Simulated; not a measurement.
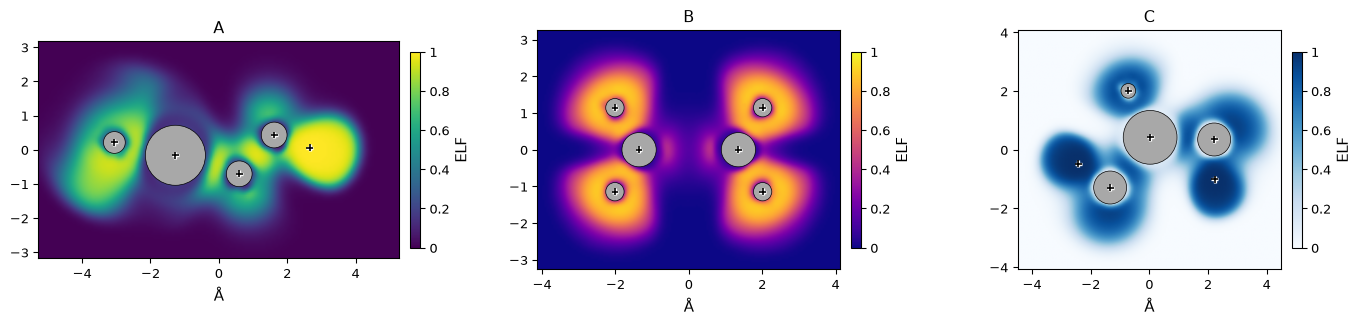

The electron localisation function of 3 systems, each on a plane through atoms (crosses mark nuclei in the plane; grey discs cover the cores).

Computed with an electronic-structure code, isolated molecule in a Gaussian basis; Kohn-Sham density functional theory, functional PBE0.

System 1: B$_{2}$Cl$_{2}$F$_{4}$ (SMILES F[B-]1(F)[Cl+][B-](F)(F)[Cl+]1), the plane of atoms F5, B1 and F6. Geometry: PBE0-D4/def2-SVP.

```xyz
8

B    -0.2838    0.4088   -0.8531
B    -1.5174   -1.9911   -0.6324
Cl    0.2276   -1.4320   -1.3968
Cl   -2.0291   -0.1502   -0.0892
F    -0.4804    1.1554   -1.9250
F     0.5147    0.8305    0.1110
F    -2.3161   -2.4133   -1.5962
F    -1.3204   -2.7373    0.4397
```

System 2: C$_{2}$H$_{7}$NZn, the plane of atoms C1, C2 and Zn4. Geometry: PBE0-D4/def2-SVP.

```xyz
11

C    -1.1639    1.2866    0.5455
C    -0.3949    0.0475    0.9992
N     1.8165   -1.6741   -1.5160
Zn    0.7275   -0.7935   -0.3487
H    -1.8483    1.0679   -0.2903
H    -1.7801    1.7142    1.3559
H    -0.4919    2.0900    0.2019
H    -1.0967   -0.7187    1.3749
H     0.2484    0.2947    1.8629
H     2.6487   -1.2043   -1.8631
H     1.4001   -2.1676   -2.3014
```

System 3: FGaH$_{2}$S$_{2}$ (SMILES [F][Ga]([SH])[SH]), the molecular plane. Geometry: PBE0-D4/def2-SVP.

```xyz
6

F     0.8977   -1.7448   -2.3581
Ga    0.4502   -0.7426   -0.9948
S     1.5159    1.1497   -0.7611
S    -1.1277   -1.5210    0.3052
H     0.8220    1.4744    0.3532
H    -1.2573   -2.6388   -0.4452
```

Which map belongs to which system?

Answer. Panel A is system 2, C$_{2}$H$_{7}$NZn: the plane holds C, N, Zn and H. C–C (1.53 Å): the ELF peaks at about 0.95 between the atoms (a covalent bond). Panel B is system 1, B$_{2}$Cl$_{2}$F$_{4}$: the plane holds B and F. B–F (1.32 Å): the ELF peaks at about 0.85 between the atoms (a shared but strongly polarised pair). Panel C is system 3, FGaH$_{2}$S$_{2}$: the plane holds F, Ga, S and H. Ga–F (1.75 Å): the ELF peaks at about 0.80 in the valence shell of F, 0.5 Å from its nucleus, and is about 0.15 at the midpoint.

Cost: 3 timed runs behind this (inputs of 6 to 11 atoms) took 6.6 to 11 s of wall time each, on 2 threads of Arm Neoverse V1 or Arm Neoverse V2. Launch command: `dft run input.yaml --threads 2 --pin off --max-ram 5220MiB --events-out events.jsonl --progress --plain --runs-dir runs`. The hosts were shared, so the times are rough. The program was a development build.
